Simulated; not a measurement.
# Molecular dynamics, with input and output: CH$_{2}$OS (part 1 of 4)

- system: CH$_{2}$OS
- method: RKS r2SCAN-D4/def2-SVPD

It belongs to a series of runs on one base structure; here: dynamics from the highest image of the converged band.

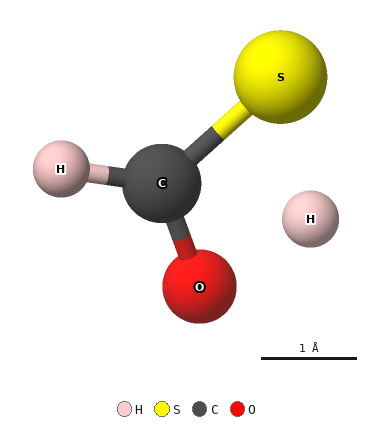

**Figure 1.** The starting structure (ball-and-stick view, seen at a tilt).

Results in brief:

```json
{"quantity": "outcome", "value": "finished"}
{"quantity": "mean temperature over the second half", "value": "1861 K"}
{"quantity": "trajectory", "value": "200 steps, 100 fs"}
{"quantity": "ensemble", "value": "nve"}
{"quantity": "temperature in the input", "value": "300.0 K"}
{"quantity": "time step", "value": "0.5 fs"}
{"quantity": "potential energy (last step)", "value": "−13943.0105 eV"}
{"quantity": "mean-field energy (last step)", "value": "−13942.9947 eV"}
{"quantity": "largest force (length of the vector) (last step)", "value": "4.595 eV/Å"}
{"quantity": "hardware", "value": "2 threads of Intel Xeon (Granite Rapids), 16 GiB of memory available, shared host"}
{"quantity": "wall time", "value": "2.5 min (CPU time 4.8 min)"}
{"quantity": "peak memory", "value": "0.17 GiB"}
```

Remarks:

So short a trajectory is not equilibrated.

Input file:
```yaml
crystal:
  periodic: [false, false, false]
  atoms:
    - { symbol: H, position_ang: [-0.719958, -1.007946, -0.00821] }
    - { symbol: S, position_ang: [0.765772, -0.968664, -0.756646] }
    - { symbol: C, position_ang: [0.190824, 0.399377, 0.051689] }
    - { symbol: H, position_ang: [0.711683, 1.364636, 0.146288] }
    - { symbol: O, position_ang: [-0.94842, 0.212698, 0.566779] }
basis:
  gaussian: { orbitals: def2-SVPD }
hamiltonian:
  xc: r2scan
  dispersion: d4
md:
  timestep: 0.5
  n_steps: 200
  ensemble: nve
  temperature: 300.0
  initial_velocities: maxwell_boltzmann
  seed: 2428
```

Launched with:
```bash
dft run input.yaml --threads 2 --pin off --max-ram 3072MiB --backend cpu --events-out ev --progress --plain --runs-dir out
```

Log:
```
Engine: dft, x86_64-unknown-linux-gnu
Functional definition: r2SCAN
  parameter k0 = 0.174
  parameter k1 = 0.065
  parameter a1 = 4.9479
  exchange = r2scan_x(k0 = k0, k1 = k1, a1 = a1)
  correlation = r2scan_c
752 factors; their error is unknown
mean field evaluation 1: about -13937.6085 eV, gradient 4.9e1 eV
mean field evaluation 2: about -13893.7596 eV, gradient 1.4e2 eV
mean field evaluation 4: about -13942.2345 eV, gradient 1.4e1 eV
mean field evaluation 8: about -13942.6804 eV, gradient 2.2e-1 eV
mean field evaluation 16: about -13942.6471 eV, gradient 4.8e-5 eV
mean field -13942.64707304 eV, -512.3828292685 hartree, gradient 8.1e-6 eV, S^2 0.000000; 0 other end points of the search recorded, 0 dependent functions left out
the calculation of the forces begins
reference -13942.64708942 eV, -512.3828298707 hartree; 16, 16 occupied and 70, 70 virtual orbitals, 752 factors
md step     0: t =     0.00 fs  T =   300.0 K  F+E_penalty+E_count = -13942.66337463 eV  E_kin = 0.116334 eV  conserved = -13942.54704063 eV  (29 SCF iters)
these checks for a lower state are left out or cut short: starts, cluster_reference, orbital_swaps, neighbouring_geometries, increment
752 factors; their error is unknown
mean field -13942.64625271 eV, -512.3827991221 hartree, gradient 2.2e-5 eV, S^2 0.000000; 0 other end points of the search recorded, 0 dependent functions left out
the calculation of the forces begins
reference -13942.64626910 eV, -512.3827997243 hartree; 16, 16 occupied and 70, 70 virtual orbitals, 752 factors
md step     1: t =     0.50 fs  T =   297.9 K  F+E_penalty+E_count = -13942.66253637 eV  E_kin = 0.115503 eV  conserved = -13942.54703378 eV  (33 SCF iters)
[... from here on the SCF iterations and repeated set-up lines of each step are left out, up to the last step ...]
md step     2: t =     1.00 fs  T =   291.8 K  F+E_penalty+E_count = -13942.66015365 eV  E_kin = 0.113152 eV  conserved = -13942.54700205 eV  (33 SCF iters)
md step     3: t =     1.50 fs  T =   283.2 K  F+E_penalty+E_count = -13942.65675665 eV  E_kin = 0.109811 eV  conserved = -13942.54694588 eV  (33 SCF iters)
md step     4: t =     2.00 fs  T =   274.4 K  F+E_penalty+E_count = -13942.65326611 eV  E_kin = 0.106399 eV  conserved = -13942.54686682 eV  (33 SCF iters)
md step     5: t =     2.50 fs  T =   268.7 K  F+E_penalty+E_count = -13942.65096634 eV  E_kin = 0.104198 eV  conserved = -13942.54676787 eV  (33 SCF iters)
md step     6: t =     3.00 fs  T =   270.3 K  F+E_penalty+E_count = -13942.65146298 eV  E_kin = 0.104811 eV  conserved = -13942.54665182 eV  (33 SCF iters)
md step     7: t =     3.50 fs  T =   284.0 K  F+E_penalty+E_count = -13942.65663783 eV  E_kin = 0.110117 eV  conserved = -13942.54652109 eV  (32 SCF iters)
md step     8: t =     4.00 fs  T =   315.2 K  F+E_penalty+E_count = -13942.66860892 eV  E_kin = 0.122230 eV  conserved = -13942.54637937 eV  (32 SCF iters)
md step     9: t =     4.50 fs  T =   370.0 K  F+E_penalty+E_count = -13942.68969041 eV  E_kin = 0.143460 eV  conserved = -13942.54623036 eV  (33 SCF iters)
md step    10: t =     5.00 fs  T =   454.5 K  F+E_penalty+E_count = -13942.72234305 eV  E_kin = 0.176260 eV  conserved = -13942.54608285 eV  (32 SCF iters)
md step    11: t =     5.50 fs  T =   575.3 K  F+E_penalty+E_count = -13942.76906206 eV  E_kin = 0.223106 eV  conserved = -13942.54595648 eV  (32 SCF iters)
md step    12: t =     6.00 fs  T =   738.1 K  F+E_penalty+E_count = -13942.83211440 eV  E_kin = 0.286223 eV  conserved = -13942.54589113 eV  (32 SCF iters)
md step    13: t =     6.50 fs  T =   946.5 K  F+E_penalty+E_count = -13942.91299191 eV  E_kin = 0.367036 eV  conserved = -13942.54595608 eV  (32 SCF iters)
md step    14: t =     7.00 fs  T =  1199.6 K  F+E_penalty+E_count = -13943.01144811 eV  E_kin = 0.465197 eV  conserved = -13942.54625141 eV  (32 SCF iters)
md step    15: t =     7.50 fs  T =  1488.5 K  F+E_penalty+E_count = -13943.12410998 eV  E_kin = 0.577230 eV  conserved = -13942.54688039 eV  (32 SCF iters)
md step    16: t =     8.00 fs  T =  1792.9 K  F+E_penalty+E_count = -13943.24309546 eV  E_kin = 0.695240 eV  conserved = -13942.54785533 eV  (32 SCF iters)
md step    17: t =     8.50 fs  T =  2081.2 K  F+E_penalty+E_count = -13943.35598152 eV  E_kin = 0.807050 eV  conserved = -13942.54893188 eV  (30 SCF iters, 3 dispersion substeps)
md step    18: t =     9.00 fs  T =  2320.2 K  F+E_penalty+E_count = -13943.44927383 eV  E_kin = 0.899724 eV  conserved = -13942.54954951 eV  (32 SCF iters, 3 dispersion substeps)
md step    19: t =     9.50 fs  T =  2492.8 K  F+E_penalty+E_count = -13943.51586968 eV  E_kin = 0.966668 eV  conserved = -13942.54920204 eV  (32 SCF iters, 3 dispersion substeps)
md step    20: t =    10.00 fs  T =  2612.4 K  F+E_penalty+E_count = -13943.56122360 eV  E_kin = 1.013035 eV  conserved = -13942.54818903 eV  (31 SCF iters, 3 dispersion substeps)
md step    21: t =    10.50 fs  T =  2710.0 K  F+E_penalty+E_count = -13943.59860707 eV  E_kin = 1.050874 eV  conserved = -13942.54773340 eV  (31 SCF iters, 3 dispersion substeps)
md step    22: t =    11.00 fs  T =  2797.0 K  F+E_penalty+E_count = -13943.63320682 eV  E_kin = 1.084610 eV  conserved = -13942.54859637 eV  (32 SCF iters, 3 dispersion substeps)
md step    23: t =    11.50 fs  T =  2844.0 K  F+E_penalty+E_count = -13943.65287914 eV  E_kin = 1.102863 eV  conserved = -13942.55001570 eV  (32 SCF iters, 3 dispersion substeps)
md step    24: t =    12.00 fs  T =  2805.3 K  F+E_penalty+E_count = -13943.63855703 eV  E_kin = 1.087858 eV  conserved = -13942.55069946 eV  (32 SCF iters, 3 dispersion substeps)
md step    25: t =    12.50 fs  T =  2659.7 K  F+E_penalty+E_count = -13943.58159670 eV  E_kin = 1.031362 eV  conserved = -13942.55023461 eV  (32 SCF iters, 3 dispersion substeps)
md step    26: t =    13.00 fs  T =  2426.1 K  F+E_penalty+E_count = -13943.48984046 eV  E_kin = 0.940782 eV  conserved = -13942.54905852 eV  (32 SCF iters, 3 dispersion substeps)
md step    27: t =    13.50 fs  T =  2150.7 K  F+E_penalty+E_count = -13943.38176781 eV  E_kin = 0.834004 eV  conserved = -13942.54776389 eV  (33 SCF iters, 3 dispersion substeps)
md step    28: t =    14.00 fs  T =  1885.5 K  F+E_penalty+E_count = -13943.27787537 eV  E_kin = 0.731160 eV  conserved = -13942.54671544 eV  (33 SCF iters, 3 dispersion substeps)
md step    29: t =    14.50 fs  T =  1673.5 K  F+E_penalty+E_count = -13943.19498191 eV  E_kin = 0.648934 eV  conserved = -13942.54604765 eV  (33 SCF iters, 3 dispersion substeps)
md step    30: t =    15.00 fs  T =  1542.3 K  F+E_penalty+E_count = -13943.14387667 eV  E_kin = 0.598088 eV  conserved = -13942.54578909 eV  (33 SCF iters, 3 dispersion substeps)
md step    31: t =    15.50 fs  T =  1502.7 K  F+E_penalty+E_count = -13943.12866983 eV  E_kin = 0.582711 eV  conserved = -13942.54595891 eV  (32 SCF iters, 3 dispersion substeps)
md step    32: t =    16.00 fs  T =  1546.8 K  F+E_penalty+E_count = -13943.14642543 eV  E_kin = 0.599814 eV  conserved = -13942.54661161 eV  (32 SCF iters, 3 dispersion substeps)
md step    33: t =    16.50 fs  T =  1647.0 K  F+E_penalty+E_count = -13943.18648213 eV  E_kin = 0.638674 eV  conserved = -13942.54780840 eV  (32 SCF iters, 3 dispersion substeps)
md step    34: t =    17.00 fs  T =  1754.9 K  F+E_penalty+E_count = -13943.22999670 eV  E_kin = 0.680515 eV  conserved = -13942.54948189 eV  (31 SCF iters, 3 dispersion substeps)
md step    35: t =    17.50 fs  T =  1807.0 K  F+E_penalty+E_count = -13943.25189137 eV  E_kin = 0.700734 eV  conserved = -13942.55115727 eV  (32 SCF iters, 3 dispersion substeps)
md step    36: t =    18.00 fs  T =  1747.2 K  F+E_penalty+E_count = -13943.22923428 eV  E_kin = 0.677540 eV  conserved = -13942.55169397 eV  (29 SCF iters, 3 dispersion substeps)
md step    37: t =    18.50 fs  T =  1570.4 K  F+E_penalty+E_count = -13943.15873897 eV  E_kin = 0.608969 eV  conserved = -13942.54976983 eV  (32 SCF iters, 3 dispersion substeps)
md step    38: t =    19.00 fs  T =  1362.6 K  F+E_penalty+E_count = -13943.07421790 eV  E_kin = 0.528403 eV  conserved = -13942.54581511 eV  (32 SCF iters, 3 dispersion substeps)
md step    39: t =    19.50 fs  T =  1271.8 K  F+E_penalty+E_count = -13943.03643752 eV  E_kin = 0.493173 eV  conserved = -13942.54326437 eV  (33 SCF iters, 3 dispersion substeps)
md step    40: t =    20.00 fs  T =  1387.2 K  F+E_penalty+E_count = -13943.08288766 eV  E_kin = 0.537933 eV  conserved = -13942.54495479 eV  (33 SCF iters, 3 dispersion substeps)
md step    41: t =    20.50 fs  T =  1650.3 K  F+E_penalty+E_count = -13943.18886932 eV  E_kin = 0.639954 eV  conserved = -13942.54891496 eV  (33 SCF iters, 3 dispersion substeps)
md step    42: t =    21.00 fs  T =  1915.5 K  F+E_penalty+E_count = -13943.29417987 eV  E_kin = 0.742791 eV  conserved = -13942.55138852 eV  (33 SCF iters, 3 dispersion substeps)
md step    43: t =    21.50 fs  T =  2077.4 K  F+E_penalty+E_count = -13943.35687522 eV  E_kin = 0.805556 eV  conserved = -13942.55131918 eV  (32 SCF iters, 3 dispersion substeps)
md step    44: t =    22.00 fs  T =  2121.1 K  F+E_penalty+E_count = -13943.37238966 eV  E_kin = 0.822530 eV  conserved = -13942.54986010 eV  (32 SCF iters, 3 dispersion substeps)
md step    45: t =    22.50 fs  T =  2091.6 K  F+E_penalty+E_count = -13943.35934151 eV  E_kin = 0.811080 eV  conserved = -13942.54826117 eV  (32 SCF iters, 3 dispersion substeps)
md step    46: t =    23.00 fs  T =  2047.0 K  F+E_penalty+E_count = -13943.34089928 eV  E_kin = 0.793792 eV  conserved = -13942.54710728 eV  (32 SCF iters, 3 dispersion substeps)
md step    47: t =    23.50 fs  T =  2032.9 K  F+E_penalty+E_count = -13943.33481517 eV  E_kin = 0.788309 eV  conserved = -13942.54650598 eV  (32 SCF iters, 3 dispersion substeps)
md step    48: t =    24.00 fs  T =  2074.3 K  F+E_penalty+E_count = -13943.35077744 eV  E_kin = 0.804385 eV  conserved = -13942.54639206 eV  (31 SCF iters, 3 dispersion substeps)
md step    49: t =    24.50 fs  T =  2176.9 K  F+E_penalty+E_count = -13943.39084104 eV  E_kin = 0.844145 eV  conserved = -13942.54669557 eV  (32 SCF iters, 3 dispersion substeps)
md step    50: t =    25.00 fs  T =  2328.4 K  F+E_penalty+E_count = -13943.45030910 eV  E_kin = 0.902920 eV  conserved = -13942.54738893 eV  (32 SCF iters, 3 dispersion substeps)
md step    51: t =    25.50 fs  T =  2500.8 K  F+E_penalty+E_count = -13943.51821930 eV  E_kin = 0.969757 eV  conserved = -13942.54846216 eV  (31 SCF iters, 3 dispersion substeps)
md step    52: t =    26.00 fs  T =  2650.9 K  F+E_penalty+E_count = -13943.57779818 eV  E_kin = 1.027973 eV  conserved = -13942.54982487 eV  (31 SCF iters, 3 dispersion substeps)
md step    53: t =    26.50 fs  T =  2726.2 K  F+E_penalty+E_count = -13943.60832972 eV  E_kin = 1.057181 eV  conserved = -13942.55114914 eV  (32 SCF iters, 3 dispersion substeps)
md step    54: t =    27.00 fs  T =  2679.2 K  F+E_penalty+E_count = -13943.59067897 eV  E_kin = 1.038929 eV  conserved = -13942.55174983 eV  (32 SCF iters, 3 dispersion substeps)
md step    55: t =    27.50 fs  T =  2493.3 K  F+E_penalty+E_count = -13943.51770358 eV  E_kin = 0.966863 eV  conserved = -13942.55084027 eV  (28 SCF iters, 3 dispersion substeps)
md step    56: t =    28.00 fs  T =  2208.9 K  F+E_penalty+E_count = -13943.40501200 eV  E_kin = 0.856563 eV  conserved = -13942.54844941 eV  (31 SCF iters, 3 dispersion substeps)
md step    57: t =    28.50 fs  T =  1915.6 K  F+E_penalty+E_count = -13943.28899343 eV  E_kin = 0.742834 eV  conserved = -13942.54615928 eV  (32 SCF iters, 3 dispersion substeps)
md step    58: t =    29.00 fs  T =  1696.1 K  F+E_penalty+E_count = -13943.20356492 eV  E_kin = 0.657719 eV  conserved = -13942.54584638 eV  (32 SCF iters, 3 dispersion substeps)
md step    59: t =    29.50 fs  T =  1564.4 K  F+E_penalty+E_count = -13943.15402185 eV  E_kin = 0.606638 eV  conserved = -13942.54738380 eV  (32 SCF iters, 3 dispersion substeps)
md step    60: t =    30.00 fs  T =  1468.1 K  F+E_penalty+E_count = -13943.11825195 eV  E_kin = 0.569294 eV  conserved = -13942.54895828 eV  (32 SCF iters, 3 dispersion substeps)
md step    61: t =    30.50 fs  T =  1347.0 K  F+E_penalty+E_count = -13943.07170090 eV  E_kin = 0.522345 eV  conserved = -13942.54935555 eV  (32 SCF iters, 3 dispersion substeps)
md step    62: t =    31.00 fs  T =  1179.0 K  F+E_penalty+E_count = -13943.00588963 eV  E_kin = 0.457183 eV  conserved = -13942.54870650 eV  (33 SCF iters, 3 dispersion substeps)
md step    63: t =    31.50 fs  T =   981.5 K  F+E_penalty+E_count = -13942.92827842 eV  E_kin = 0.380610 eV  conserved = -13942.54766826 eV  (33 SCF iters, 3 dispersion substeps)
md step    64: t =    32.00 fs  T =   790.7 K  F+E_penalty+E_count = -13942.85333374 eV  E_kin = 0.306609 eV  conserved = -13942.54672518 eV  (33 SCF iters, 3 dispersion substeps)
md step    65: t =    32.50 fs  T =   642.1 K  F+E_penalty+E_count = -13942.79507163 eV  E_kin = 0.249005 eV  conserved = -13942.54606693 eV  (33 SCF iters, 3 dispersion substeps)
md step    66: t =    33.00 fs  T =   562.1 K  F+E_penalty+E_count = -13942.76367104 eV  E_kin = 0.217958 eV  conserved = -13942.54571304 eV  (33 SCF iters, 3 dispersion substeps)
md step    67: t =    33.50 fs  T =   565.0 K  F+E_penalty+E_count = -13942.76473798 eV  E_kin = 0.219099 eV  conserved = -13942.54563893 eV  (33 SCF iters, 3 dispersion substeps)
md step    68: t =    34.00 fs  T =   654.0 K  F+E_penalty+E_count = -13942.79943432 eV  E_kin = 0.253593 eV  conserved = -13942.54584162 eV  (33 SCF iters, 3 dispersion substeps)
md step    69: t =    34.50 fs  T =   820.3 K  F+E_penalty+E_count = -13942.86444405 eV  E_kin = 0.318085 eV  conserved = -13942.54635894 eV  (33 SCF iters, 3 dispersion substeps)
md step    70: t =    35.00 fs  T =  1042.4 K  F+E_penalty+E_count = -13942.95147859 eV  E_kin = 0.404233 eV  conserved = -13942.54724539 eV  (33 SCF iters, 3 dispersion substeps)
md step    71: t =    35.50 fs  T =  1284.8 K  F+E_penalty+E_count = -13943.04670897 eV  E_kin = 0.498219 eV  conserved = -13942.54849025 eV  (33 SCF iters, 3 dispersion substeps)
md step    72: t =    36.00 fs  T =  1499.6 K  F+E_penalty+E_count = -13943.13138981 eV  E_kin = 0.581528 eV  conserved = -13942.54986131 eV  (32 SCF iters, 3 dispersion substeps)
md step    73: t =    36.50 fs  T =  1638.0 K  F+E_penalty+E_count = -13943.18592453 eV  E_kin = 0.635180 eV  conserved = -13942.55074480 eV  (29 SCF iters, 3 dispersion substeps)
md step    74: t =    37.00 fs  T =  1673.6 K  F+E_penalty+E_count = -13943.19927310 eV  E_kin = 0.648986 eV  conserved = -13942.55028753 eV  (32 SCF iters, 3 dispersion substeps)
md step    75: t =    37.50 fs  T =  1630.8 K  F+E_penalty+E_count = -13943.18065551 eV  E_kin = 0.632381 eV  conserved = -13942.54827450 eV  (32 SCF iters, 3 dispersion substeps)
md step    76: t =    38.00 fs  T =  1584.9 K  F+E_penalty+E_count = -13943.16074365 eV  E_kin = 0.614588 eV  conserved = -13942.54615530 eV  (32 SCF iters, 3 dispersion substeps)
md step    77: t =    38.50 fs  T =  1608.7 K  F+E_penalty+E_count = -13943.16990453 eV  E_kin = 0.623808 eV  conserved = -13942.54609616 eV  (32 SCF iters, 3 dispersion substeps)
md step    78: t =    39.00 fs  T =  1702.8 K  F+E_penalty+E_count = -13943.20854658 eV  E_kin = 0.660327 eV  conserved = -13942.54821974 eV  (32 SCF iters, 3 dispersion substeps)
md step    79: t =    39.50 fs  T =  1793.0 K  F+E_penalty+E_count = -13943.24569390 eV  E_kin = 0.695285 eV  conserved = -13942.55040919 eV  (32 SCF iters, 3 dispersion substeps)
md step    80: t =    40.00 fs  T =  1797.6 K  F+E_penalty+E_count = -13943.24812183 eV  E_kin = 0.697085 eV  conserved = -13942.55103714 eV  (32 SCF iters, 3 dispersion substeps)
md step    81: t =    40.50 fs  T =  1687.0 K  F+E_penalty+E_count = -13943.20439755 eV  E_kin = 0.654202 eV  conserved = -13942.55019544 eV  (32 SCF iters, 3 dispersion substeps)
md step    82: t =    41.00 fs  T =  1486.9 K  F+E_penalty+E_count = -13943.12532666 eV  E_kin = 0.576577 eV  conserved = -13942.54875015 eV  (32 SCF iters, 3 dispersion substeps)
md step    83: t =    41.50 fs  T =  1249.7 K  F+E_penalty+E_count = -13943.03201085 eV  E_kin = 0.484626 eV  conserved = -13942.54738491 eV  (33 SCF iters, 3 dispersion substeps)
md step    84: t =    42.00 fs  T =  1028.8 K  F+E_penalty+E_count = -13942.94533592 eV  E_kin = 0.398938 eV  conserved = -13942.54639785 eV  (33 SCF iters, 3 dispersion substeps)
md step    85: t =    42.50 fs  T =   863.8 K  F+E_penalty+E_count = -13942.88083009 eV  E_kin = 0.334977 eV  conserved = -13942.54585296 eV  (33 SCF iters, 3 dispersion substeps)
md step    86: t =    43.00 fs  T =   777.3 K  F+E_penalty+E_count = -13942.84718405 eV  E_kin = 0.301441 eV  conserved = -13942.54574350 eV  (33 SCF iters, 3 dispersion substeps)
md step    87: t =    43.50 fs  T =   773.7 K  F+E_penalty+E_count = -13942.84609062 eV  E_kin = 0.300011 eV  conserved = -13942.54607923 eV  (33 SCF iters, 3 dispersion substeps)
md step    88: t =    44.00 fs  T =   838.6 K  F+E_penalty+E_count = -13942.87208209 eV  E_kin = 0.325183 eV  conserved = -13942.54689930 eV  (33 SCF iters, 3 dispersion substeps)
md step    89: t =    44.50 fs  T =   938.7 K  F+E_penalty+E_count = -13942.91219806 eV  E_kin = 0.363993 eV  conserved = -13942.54820541 eV  (33 SCF iters, 3 dispersion substeps)
md step    90: t =    45.00 fs  T =  1023.3 K  F+E_penalty+E_count = -13942.94659636 eV  E_kin = 0.396817 eV  conserved = -13942.54977983 eV  (33 SCF iters, 3 dispersion substeps)
md step    91: t =    45.50 fs  T =  1036.5 K  F+E_penalty+E_count = -13942.95284137 eV  E_kin = 0.401919 eV  conserved = -13942.55092240 eV  (30 SCF iters, 3 dispersion substeps)
md step    92: t =    46.00 fs  T =   946.0 K  F+E_penalty+E_count = -13942.91729486 eV  E_kin = 0.366847 eV  conserved = -13942.55044748 eV  (33 SCF iters, 3 dispersion substeps)
md step    93: t =    46.50 fs  T =   785.1 K  F+E_penalty+E_count = -13942.85215312 eV  E_kin = 0.304457 eV  conserved = -13942.54769626 eV  (32 SCF iters, 3 dispersion substeps)
md step    94: t =    47.00 fs  T =   664.9 K  F+E_penalty+E_count = -13942.80217247 eV  E_kin = 0.257847 eV  conserved = -13942.54432575 eV  (33 SCF iters, 3 dispersion substeps)
md step    95: t =    47.50 fs  T =   707.3 K  F+E_penalty+E_count = -13942.81795973 eV  E_kin = 0.274266 eV  conserved = -13942.54369378 eV  (32 SCF iters, 3 dispersion substeps)
md step    96: t =    48.00 fs  T =   933.8 K  F+E_penalty+E_count = -13942.90868265 eV  E_kin = 0.362108 eV  conserved = -13942.54657497 eV  (33 SCF iters, 3 dispersion substeps)
md step    97: t =    48.50 fs  T =  1242.1 K  F+E_penalty+E_count = -13943.03166462 eV  E_kin = 0.481680 eV  conserved = -13942.54998414 eV  (33 SCF iters, 3 dispersion substeps)
md step    98: t =    49.00 fs  T =  1501.9 K  F+E_penalty+E_count = -13943.13374851 eV  E_kin = 0.582413 eV  conserved = -13942.55133552 eV  (32 SCF iters, 3 dispersion substeps)
md step    99: t =    49.50 fs  T =  1648.9 K  F+E_penalty+E_count = -13943.19004903 eV  E_kin = 0.639399 eV  conserved = -13942.55064957 eV  (32 SCF iters, 3 dispersion substeps)
```
